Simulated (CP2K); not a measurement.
**C3H8 (propane) at HF/STO-3G**

What is the energy change on altering one bond length of C3H8 (propane) at HF/STO-3G? 

The results are computed with CP2K 2026.2.

1 further run of the same task is left out (it didn't finish).

**1. The system as given**

C3H8: 11 atoms, total charge 0, spin state singlet. SMILES: `CCC`. The coordinates come from a PBE0-D4/def2-TZVP relaxation.

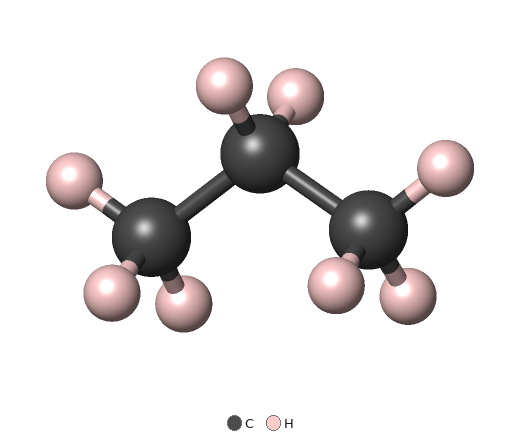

Viewed from a chosen angle; carbon dark grey, hydrogen pink.

**2. The energy at HF/STO-3G**

The input, job.inp:

```
&GLOBAL
  PROJECT_NAME job
  RUN_TYPE ENERGY
  PRINT_LEVEL MEDIUM
&END

&FORCE_EVAL
  METHOD QUICKSTEP
  &DFT
    BASIS_SET_FILE_NAME ./sto_3g.basis
    POTENTIAL_FILE_NAME POTENTIAL
    &QS
      METHOD GAPW
      EPS_DEFAULT 1.0E-10
    &END
    # real-space grids
    &MGRID
      CUTOFF 280
      REL_CUTOFF 50
      NGRIDS 4
    &END
    &POISSON
      PERIODIC NONE
      POISSON_SOLVER MULTIPOLE
    &END
    &SCF
      SCF_GUESS ATOMIC
      EPS_SCF 1.0E-07
      MAX_SCF 80
      ADDED_MOS 10
      &DIAGONALIZATION
        ALGORITHM STANDARD
      &END
      &MIXING
        METHOD DIRECT_P_MIXING
        ALPHA 0.4
      &END
    &END
    &XC
      &XC_FUNCTIONAL NONE
      &END
      &HF
        FRACTION 1
        &SCREENING
          EPS_SCHWARZ 1.0E-10
        &END
        &MEMORY
          MAX_MEMORY 1050
        &END
      &END
    &END
    &PRINT
      &MOMENTS
        PERIODIC F
        REFERENCE COM
        MAX_MOMENT 1
      &END
      &MO ON
        ENERGIES T
        OCCUPATION_NUMBERS T
        NDIGITS 6
        &EACH
          QS_SCF 0
        &END
        ADD_LAST NUMERIC
      &END
      &LOWDIN ON
      &END
      &HIRSHFELD OFF
      &END
    &END
  &END
  # atoms, cell and kinds
  &SUBSYS
    &CELL
      ABC 10.3 10.2 9.6
      PERIODIC NONE
    &END
    &COORD
      C     -0.832500     0.724300    -0.658500
      C     -0.124000     0.185100     0.572600
      C      0.924300    -0.861400     0.234500
      H     -1.340400    -0.077400    -1.202300
      H     -0.122300     1.189000    -1.348600
      H     -1.581700     1.475200    -0.396800
      H      0.347000     1.012100     1.114700
      H     -0.861000    -0.244700     1.259400
      H      1.423000    -1.237800     1.130800
      H      1.692700    -0.448800    -0.425700
      H      0.475000    -1.715700    -0.280200
    &END
    &TOPOLOGY
      &CENTER_COORDINATES
      &END
    &END
    &KIND C
      BASIS_SET STO-3G
      POTENTIAL ALL
      LEBEDEV_GRID 194
      RADIAL_GRID 100
    &END
    &KIND H
      BASIS_SET STO-3G
      POTENTIAL ALL
      LEBEDEV_GRID 194
      RADIAL_GRID 100
    &END
  &END
&END
```

Launch:

```sh
$ OMP_NUM_THREADS=1 cp2k.psmp -i job.inp > job.out 2>&1
```

Standard output:

```text
CP2K| version string:                                       CP2K version 2026.2
[...]
 GLOBAL| Method name                                                        CP2K
[...]
 GLOBAL| Run type                                                         ENERGY
[...]
 DFT| Spin restricted Kohn-Sham (RKS) calculation                            RKS
 DFT| Multiplicity                                                             1
[...]
 DFT| Charge                                                                   0
[...]
 QS| Method:                                                                GAPW
[...]
 QS| Density cutoff [a.u.]:                                                140.0
[...]
 QS| Relative density cutoff [a.u.]:                                        25.0
[...]
                             - Atoms:                                         11
[...]
                             - Spherical basis functions:                     23
[...]
 Number of electrons:                                                         26
[...]
     1 P_Mix/Diag. 0.40E+00    0.6     1.14659802      -115.9725500532 -1.16E+02
[...]
    14 DIIS/Diag.  0.30E-07    0.4     0.00000002      -116.8865095203 -5.68E-14
  *** SCF run converged in    14 steps ***
[...]
  Overlap energy of the core charge distribution:               0.00000649823934
  Self energy of the core charge distribution:                -98.62203152810876
  Core Hamiltonian energy:                                    -16.48084133363631
  Hartree energy:                                              41.73185272913494
  Exchange-correlation energy:                                  0.00000000000000
  Hartree-Fock Exchange energy:                               -18.46073574102284
[...]
                     Mulliken Population Analysis
 #  Atom  Element  Kind  Atomic population                           Net charge
       1     C        1          6.171945                             -0.171945
       2     C        1          6.090853                             -0.090853
       3     C        1          6.171909                             -0.171909
       4     H        2          0.945479                              0.054521
       5     H        2          0.945488                              0.054512
       6     H        2          0.943771                              0.056229
       7     H        2          0.947889                              0.052111
       8     H        2          0.947876                              0.052124
       9     H        2          0.943775                              0.056225
      10     H        2          0.945504                              0.054496
      11     H        2          0.945510                              0.054490
 # Total charge                             26.000000                 -0.000000
[...]
  Dipole moment [Debye]
    X= -0.4986875E-02 Y=  0.7399019E-02 Z=  0.2273030E-01  Total=      0.0244189
 ENERGY| Total FORCE_EVAL ( QS ) energy [hartree]           -116.886509520296045
[...]
```

Run time: 8.4 s. Hardware: 1 thread of Intel Xeon Platinum 8259CL at 2.50GHz (Skylake/Cascade Lake), shared host; peak memory 0.57 GiB.

**3. The distorted shape, same level**

The input, mol.inp:

```
&GLOBAL
  PROJECT_NAME mol
  RUN_TYPE ENERGY
  PRINT_LEVEL MEDIUM
&END GLOBAL

&FORCE_EVAL
  METHOD Quickstep
  &DFT
    BASIS_SET_FILE_NAME ./sto_3g.basis
    POTENTIAL_FILE_NAME POTENTIAL
    CHARGE 0
    MULTIPLICITY 1
    &QS
      METHOD GAPW
      EPS_DEFAULT 1.0E-10
    &END QS
    &MGRID
      CUTOFF 280
      REL_CUTOFF 50
      NGRIDS 4
    &END MGRID
    &POISSON
      PERIODIC NONE
      POISSON_SOLVER MULTIPOLE
    &END POISSON
    &SCF
      SCF_GUESS ATOMIC
      EPS_SCF 1.0E-07
      MAX_SCF 100
      ADDED_MOS 3
      &DIAGONALIZATION
        ALGORITHM STANDARD
      &END DIAGONALIZATION
      &MIXING
        METHOD DIRECT_P_MIXING
        ALPHA 0.4
      &END MIXING
    &END SCF
    &XC
      &XC_FUNCTIONAL NONE
      &END XC_FUNCTIONAL
      &HF
        FRACTION 1
        &SCREENING
          EPS_SCHWARZ 1.0E-10
          SCREEN_ON_INITIAL_P F
        &END SCREENING
        &INTERACTION_POTENTIAL
          POTENTIAL_TYPE COULOMB
        &END INTERACTION_POTENTIAL
        &MEMORY
          MAX_MEMORY 1050
        &END MEMORY
      &END HF
    &END XC
    &PRINT
      &MOMENTS
        PERIODIC F
        REFERENCE COM
        MAX_MOMENT 1
      &END MOMENTS
      &MO ON
        ENERGIES T
        OCCUPATION_NUMBERS T
        NDIGITS 6
        &EACH
          QS_SCF 0
        &END EACH
        ADD_LAST NUMERIC
      &END MO
      &LOWDIN ON
      &END LOWDIN
      &HIRSHFELD OFF
      &END HIRSHFELD
    &END PRINT
  &END DFT
  &SUBSYS
    &CELL
      ABC [angstrom] 10.9 10.8 9.6
      PERIODIC NONE
    &END CELL
    &COORD
      UNIT bohr
      C     -0.4405292     0.2334908    -1.6400328
      C      0.8983418    -0.7854495     0.6864090
      C      2.8793417    -2.7630479     0.0474926
      H     -1.4003211    -1.2815027    -2.6676659
      H      0.9015543     1.1116465    -2.9441328
      H     -2.9889798     2.7877240    -0.7498433
      H      1.7884028     0.7773540     1.7108295
      H     -0.4943864    -1.5976538     1.9842729
      H      3.8217481    -3.4743408     1.7412541
      H      4.3314072    -1.9833469    -1.2001046
      H      2.0302877    -4.3774410    -0.9251494
    &END COORD
    &TOPOLOGY
      &CENTER_COORDINATES
      &END CENTER_COORDINATES
    &END TOPOLOGY
    &KIND C
      BASIS_SET STO-3G
      POTENTIAL ALL
      LEBEDEV_GRID 194
      RADIAL_GRID 100
    &END KIND
    &KIND H
      BASIS_SET STO-3G
      POTENTIAL ALL
      LEBEDEV_GRID 194
      RADIAL_GRID 100
    &END KIND
  &END SUBSYS
&END FORCE_EVAL
```

Launch:

```sh
$ OMP_NUM_THREADS=1 cp2k.psmp -i mol.inp > mol.out 2>&1
```

Standard output (excerpt; [...] marks lines left out):

```text
CP2K| version string:                                       CP2K version 2026.2
[...]
 GLOBAL| Method name                                                        CP2K
[...]
 GLOBAL| Run type                                                         ENERGY
[...]
 DFT| Spin restricted Kohn-Sham (RKS) calculation                            RKS
 DFT| Multiplicity                                                             1
[...]
 DFT| Charge                                                                   0
[...]
 QS| Method:                                                                GAPW
[...]
 QS| Density cutoff [a.u.]:                                                140.0
[...]
 QS| Relative density cutoff [a.u.]:                                        25.0
[...]
                             - Atoms:                                         11
[...]
                             - Spherical basis functions:                     23
[...]
 Number of electrons:                                                         26
[...]
     1 P_Mix/Diag. 0.40E+00    0.8     1.15462070      -115.6545236138 -1.16E+02
[...]
    16 DIIS/Diag.  0.39E-07    0.6     0.00000007      -116.6652022443 -1.42E-13
  *** SCF run converged in    16 steps ***
[...]
  Overlap energy of the core charge distribution:               0.00000567638338
  Self energy of the core charge distribution:                -98.62203152810876
  Core Hamiltonian energy:                                    -16.55779007002567
  Hartree energy:                                              41.86536007631253
  Exchange-correlation energy:                                  0.00000000000000
  Hartree-Fock Exchange energy:                               -18.29176162974838
[...]
                     Mulliken Population Analysis
 #  Atom  Element  Kind  Atomic population                           Net charge
       1     C        1          6.075650                             -0.075650
       2     C        1          6.102473                             -0.102473
       3     C        1          6.172535                             -0.172535
       4     H        2          0.944329                              0.055671
[...]
  Dipole moment [Debye]
    X=  0.5512452E+00 Y= -0.5355629E+00 Z= -0.4662699E-01  Total=      0.7699825
 ENERGY| Total FORCE_EVAL ( QS ) energy [hartree]           -116.665202244298939
[...]
```

Wall time 12 s (1 thread of Intel Xeon Platinum 8259CL at 2.50GHz (Skylake/Cascade Lake), shared host); peak memory 0.66 GiB.

**4. Results**

At HF/STO-3G:

| quantity | value |
| --- | --- |
| first shape: total energy | -116.88651 Eh |
| first shape: dipole moment | 0.02 D |
| first shape: HOMO energy | -11.80 eV |
| first shape: LUMO energy | 16.77 eV |
| first shape: HOMO–LUMO gap | 28.57 eV |
| distorted shape: total energy | -116.66520 Eh |
| distorted shape: dipole moment | 0.77 D |
| distorted shape: HOMO energy | -7.78 eV |
| distorted shape: LUMO energy | 5.96 eV |
| distorted shape: HOMO–LUMO gap | 13.74 eV |
| energy change with the C1–H6 bond stretched from 1.093 to 1.967 Å | 6.022 eV |

What this shows: With the C1–H6 bond stretched from 1.093 to 1.967 Å the energy rises by 6.02 eV (139 kcal/mol). The first shape isn't relaxed at this level, so the change isn't measured from a minimum. A restricted reference can't describe the breaking bond well at this length. The minimal basis adds a large error of its own.
